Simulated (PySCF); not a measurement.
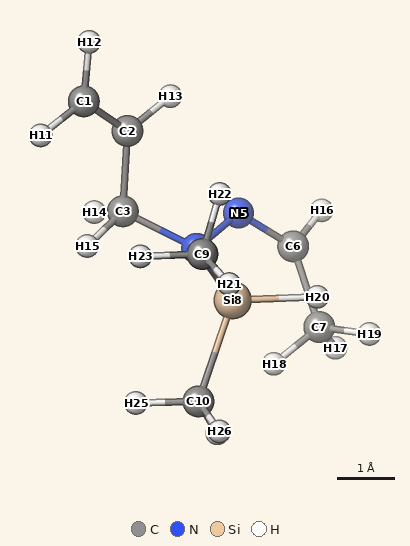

Figure 1. The input geometry of the first run (ball-and-stick view, seen at a tilt; atoms are numbered from 1 in the order of the input).

**What a change does: NMR shielding calculation on C$_{7}$H$_{16}$N$_{2}$Si**

System: C$_{7}$H$_{16}$N$_{2}$Si.
Method of the first run: GIAO PBE0/pcSseg-1 NMR shielding, non-relativistic, IEF-PCM acetone (PySCF 2.14.0).

The geometry comes from this level: PBE0-D3(BJ)/def2-SVP. Text and figures count atoms from 1; the logs count them from 0 in places.

The input, the first run:
```
{"job": {"kind": "nmr", "xc": "PBE0", "basis": "pcSseg-1", "solvent": "acetone", "pop": true}, "charge": 0, "multiplicity": 1}
C      3.288171    -0.844708     1.171426
C      2.140089    -1.314216     0.683468
C      1.431384    -0.773521    -0.522880
N     -0.005755    -0.599692    -0.337459
N     -0.610001    -1.809168    -0.145723
C     -1.856286    -1.988233    -0.365098
C     -2.863199    -1.043491    -0.938717
Si    -0.579966     0.975725     0.253068
C      0.677851     1.726365     1.426038
C     -0.877137     2.186297    -1.153226
H      3.799762     0.009659     0.714017
H      3.766832    -1.295491     2.045037
H      1.640008    -2.168716     1.153088
H      1.584481    -1.460026    -1.375106
H      1.868383     0.192211    -0.826480
H     -2.195477    -3.011616    -0.156300
H     -3.541293    -1.596002    -1.606997
H     -2.372120    -0.250677    -1.522675
H     -3.488190    -0.561597    -0.170095
H     -1.842035     0.710098     1.002409
H      0.267035     2.658837     1.846308
H      0.909641     1.042419     2.255181
H      1.623617     1.976010     0.921376
H     -1.653618     1.841094    -1.851549
H      0.050966     2.334137    -1.728517
H     -1.185173     3.167575    -0.757467
```

The first line tells a small driver script what to run in PySCF; the rest is the geometry in Å.

Command:
```bash
OMP_NUM_THREADS=1 python <driver script> task.json out
```

Hardware: 1 CPU thread, shared host.

Output (the first run):
```
coarse grid: 21272 points
cycle   1  E = -674.5672938341  dE =  8.733e-01  |g| = 5.347e-01  |ddm| = 4.489e+00
cycle   2  E = -674.5678172472  dE = -5.234e-04  |g| = 5.323e-01  |ddm| = 8.701e-01
cycle   3  E = -674.6405750280  dE = -7.276e-02  |g| = 4.038e-02  |ddm| = 4.387e-01
cycle   4  E = -674.6408988865  dE = -3.239e-04  |g| = 1.914e-02  |ddm| = 5.378e-02
cycle   5  E = -674.6409814420  dE = -8.256e-05  |g| = 5.748e-03  |ddm| = 1.962e-02
cycle   6  E = -674.6409877509  dE = -6.309e-06  |g| = 2.353e-03  |ddm| = 5.670e-03
final grid: 198320 points
cycle   7  E = -674.6973767056  dE = -6.457e-05  |g| = 1.023e-02  |ddm| = 4.224e-02
cycle   8  E = -674.6973674134  dE =  9.292e-06  |g| = 1.210e-02  |ddm| = 1.832e-02
cycle   9  E = -674.6974027938  dE = -3.538e-05  |g| = 1.786e-03  |ddm| = 1.015e-02
cycle  10  E = -674.6974035137  dE = -7.198e-07  |g| = 3.243e-04  |ddm| = 1.551e-03
cycle  11  E = -674.6974035312  dE = -1.747e-08  |g| = 1.795e-04  |ddm| = 3.900e-04
cycle  12  E = -674.6974035379  dE = -6.775e-09  |g| = 5.388e-05  |ddm| = 1.853e-04
cycle  13  E = -674.6974035385  dE = -5.721e-10  |g| = 1.234e-05  |ddm| = 4.377e-05
converged SCF energy = -674.6974035385

GIAO shielding tensors (ppm)
atom      isotropic    diamagn.    paramagn.     s11        s22        s33       span
  0 C       62.290     254.164    -191.874    -50.357     77.080    160.147    210.504
  1 C       36.388     258.491    -222.102    -90.522     37.495    162.193    252.715
  2 C      127.547     246.525    -118.978    110.344    121.388    150.908     40.564
  3 N      139.168     332.187    -193.019     58.041    159.239    200.225    142.183
  4 N     -131.946     327.903    -459.849   -432.242   -138.148    174.552    606.794
  5 C       37.376     252.696    -215.319    -70.303     58.180    124.252    194.555
  6 C      164.601     254.388     -89.786    146.784    167.127    179.894     33.110
  7 Si     354.539     884.992    -530.453    307.865    375.721    380.031     72.166
  8 C      185.060     257.953     -72.893    177.679    185.012    192.490     14.811
  9 C      184.840     257.605     -72.765    173.059    189.401    192.061     19.002
 10 H       25.793      30.944      -5.151     21.976     25.667     29.735      7.759
 11 H       25.836      27.718      -1.882     22.782     25.109     29.617      6.835
 12 H       24.401      32.216      -7.815     20.932     23.928     28.343      7.410
 13 H       27.706      31.386      -3.680     22.958     27.313     32.847      9.890
 14 H       27.703      34.804      -7.101     24.594     27.726     30.791      6.197
 15 H       24.429      29.819      -5.389     20.700     25.622     26.966      6.266
 16 H       29.475      27.644       1.831     25.415     27.029     35.982     10.566
 17 H       28.961      34.358      -5.397     24.309     29.513     33.060      8.751
 18 H       29.201      30.889      -1.688     25.127     28.317     34.160      9.033
 19 H       26.608      34.350      -7.742     22.909     26.917     29.999      7.091
 20 H       31.255      30.847       0.408     26.588     28.374     38.802     12.214
 21 H       30.940      33.868      -2.928     26.167     29.465     37.189     11.022
 22 H       30.808      34.059      -3.251     27.452     29.265     35.707      8.255
 23 H       30.676      31.874      -1.198     25.570     29.148     37.311     11.741
 24 H       30.694      32.918      -2.224     26.596     29.355     36.130      9.533
 25 H       31.172      30.297       0.875     26.669     28.262     38.585     11.916
```

For the second run the input was changed thus:
```diff
-"solvent": "acetone"
-"pop": true
+"solvent": "dimethylsulfoxide"
+"pop": false
```

How does the second run compare with the first run?

The total energy of the second run is 0.26 kcal/mol lower: the change of the electrostatic solvation energy at this fixed geometry, without cavity or dispersion terms. The dipole moment goes from 2.50 to 2.55 D. Of all shieldings, the largest change is that of N5, by +0.7 ppm. The number of SCF iterations is the same.

Output (the second run):
```
coarse grid: 21272 points
cycle   1  E = -674.5678173901  dE =  8.728e-01  |g| = 5.344e-01  |ddm| = 4.489e+00
cycle   2  E = -674.5684138838  dE = -5.965e-04  |g| = 5.317e-01  |ddm| = 8.687e-01
cycle   3  E = -674.6409922871  dE = -7.258e-02  |g| = 4.030e-02  |ddm| = 4.373e-01
cycle   4  E = -674.6413150782  dE = -3.228e-04  |g| = 1.910e-02  |ddm| = 5.391e-02
cycle   5  E = -674.6413973690  dE = -8.229e-05  |g| = 5.700e-03  |ddm| = 1.986e-02
cycle   6  E = -674.6414035855  dE = -6.217e-06  |g| = 2.286e-03  |ddm| = 5.906e-03
final grid: 198320 points
cycle   7  E = -674.6977891978  dE = -6.349e-05  |g| = 1.053e-02  |ddm| = 4.241e-02
cycle   8  E = -674.6977756357  dE =  1.356e-05  |g| = 1.307e-02  |ddm| = 1.988e-02
cycle   9  E = -674.6978162722  dE = -4.064e-05  |g| = 2.301e-03  |ddm| = 1.166e-02
cycle  10  E = -674.6978175070  dE = -1.235e-06  |g| = 3.711e-04  |ddm| = 1.988e-03
cycle  11  E = -674.6978175280  dE = -2.104e-08  |g| = 2.142e-04  |ddm| = 4.466e-04
cycle  12  E = -674.6978175378  dE = -9.707e-09  |g| = 4.662e-05  |ddm| = 1.910e-04
cycle  13  E = -674.6978175382  dE = -4.165e-10  |g| = 1.229e-05  |ddm| = 3.896e-05
converged SCF energy = -674.6978175382

GIAO shielding tensors (ppm)
atom      isotropic    diamagn.    paramagn.     s11        s22        s33       span
  0 C       62.171     254.144    -191.973    -50.530     76.774    160.268    210.798
  1 C       36.458     258.538    -222.080    -90.450     37.648    162.177    252.627
  2 C      127.600     246.538    -118.938    110.405    121.432    150.963     40.557
  3 N      139.163     332.183    -193.019     57.993    159.283    200.213    142.220
  4 N     -131.277     327.987    -459.265   -430.470   -137.978    174.616    605.086
  5 C       37.146     252.725    -215.578    -70.572     57.753    124.258    194.829
  6 C      164.592     254.400     -89.809    146.714    167.131    179.930     33.216
  7 Si     354.443     884.997    -530.554    307.668    375.761    379.901     72.233
  8 C      185.101     257.984     -72.883    177.695    185.070    192.539     14.844
  9 C      184.899     257.624     -72.725    173.101    189.460    192.135     19.034
 10 H       25.773      30.919      -5.146     21.961     25.643     29.716      7.755
 11 H       25.826      27.710      -1.884     22.770     25.103     29.605      6.836
 12 H       24.411      32.240      -7.829     20.941     23.938     28.353      7.412
 13 H       27.714      31.402      -3.688     22.962     27.323     32.857      9.896
 14 H       27.677      34.777      -7.100     24.564     27.706     30.762      6.198
 15 H       24.424      29.810      -5.386     20.696     25.620     26.955      6.259
 16 H       29.463      27.626       1.837     25.400     27.013     35.976     10.576
 17 H       28.956      34.349      -5.393     24.299     29.510     33.058      8.759
 18 H       29.193      30.875      -1.682     25.116     28.307     34.156      9.041
 19 H       26.609      34.357      -7.748     22.910     26.920     29.997      7.088
 20 H       31.247      30.843       0.404     26.574     28.365     38.801     12.227
 21 H       30.957      33.889      -2.933     26.185     29.485     37.200     11.015
 22 H       30.791      34.051      -3.260     27.433     29.242     35.697      8.265
 23 H       30.672      31.868      -1.196     25.561     29.143     37.313     11.752
 24 H       30.685      32.912      -2.227     26.581     29.345     36.129      9.548
 25 H       31.164      30.289       0.876     26.656     28.251     38.585     11.929
```

The two runs side by side:

| quantity | the first run | the second run |
| --- | --- | --- |
| outcome | converged | converged |
| total energy (hartree) | −674.697404 | −674.697818 |
| HOMO (eV) | −5.88 | −5.89 |
| LUMO (eV) | 0.19 | 0.18 |
| dipole moment (D) | 2.50 | 2.55 |
| shielding of C1 (ppm) | 62.3 | 62.2 |
| shielding of C2 (ppm) | 36.4 | 36.5 |
| shielding of C3 (ppm) | 127.5 | 127.6 |
| shielding of N5 (ppm) | −131.9 | −131.3 |
| shielding of C6 (ppm) | 37.4 | 37.1 |
| shielding of Si8 (ppm) | 354.5 | 354.4 |
| shielding of C10 (ppm) | 184.8 | 184.9 |
| SCF iterations | 13 | 13 |
| basis functions | 257 | 257 |
| wall time (shared host) | 63 s | 60 s |

Hardware used for the timed runs behind this: one thread of Arm Neoverse V2. The machines were shared with other jobs.
